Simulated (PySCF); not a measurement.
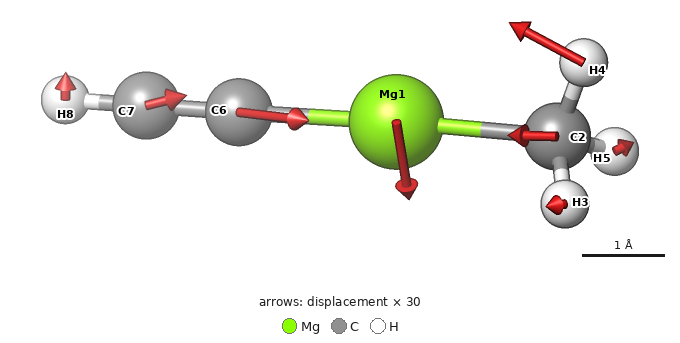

A relaxation of C$_{3}$H$_{4}$Mg. The starting structure is drawn; red arrows show the displacements, magnified 30 times. The two geometries are superimposed by the best rigid fit.

A ball-and-stick model, seen at a tilt.

The start comes from GFN2-xTB.

Theory: PySCF, PBE0-D3(BJ)/def2-SVP geometry optimisation, gas phase. 

### Describe the change and its energy.

The largest moves after the best rigid fit, 0.041 Å, are those of Mg1 and C6. By element the largest moves are Mg 0.041 Å, C 0.040 Å, H 0.035 Å. Near-neighbour distances that change, for instance: Mg1–C6 2.077 → 2.039 Å, Mg1–C2 2.105 → 2.083 Å, C6–C7 1.206 → 1.226 Å, C7–H8 1.060 → 1.077 Å. Bond angles that change, for instance: C2–Mg1–C6 177.8° → 179.8°. The energy falls by 4.41 kJ/mol in 6 geometry steps. Largest force component: 2.5 eV/Å at the start, 0.009 eV/Å at the end. The run took of the order of 18 core-seconds on a shared host.
